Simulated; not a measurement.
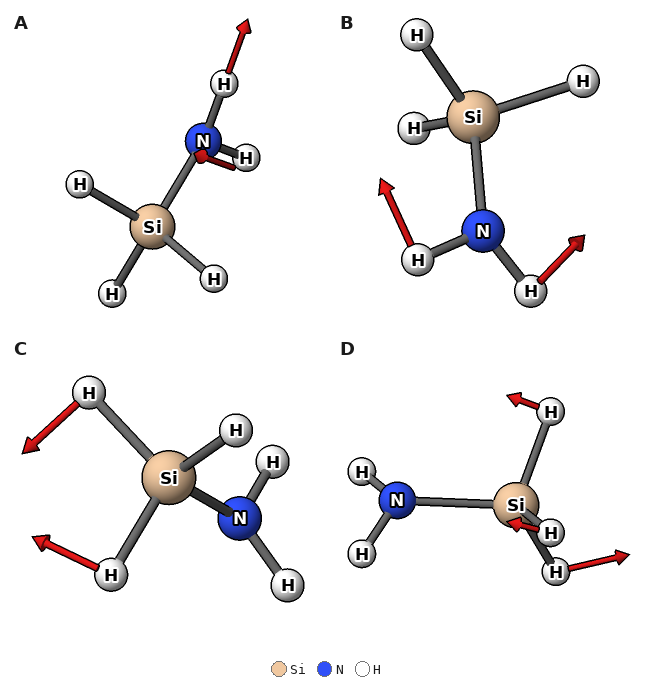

4 normal modes of one molecule or complex, as arrows. Harmonic vibrations computed with RKS PBE0-D4/def2-TZVP at a stationary point of the same level.

**Match the panels to the wavenumbers 701 cm⁻¹, 924 cm⁻¹, 1585 cm⁻¹, 3695 cm⁻¹.**

A: 3695 cm⁻¹, out-of-phase stretching of 2 N–H bonds
B: 1585 cm⁻¹, angle bending
C: 924 cm⁻¹, H–Si–H bending
D: 701 cm⁻¹, H–Si–N bending

The PBE0-D4/def2-TZVP vibrational analysis behind this (7 atoms in its input) needed 18 s (wall time) on 4 threads of Arm Neoverse V1. The host was shared, and the program was a development build.
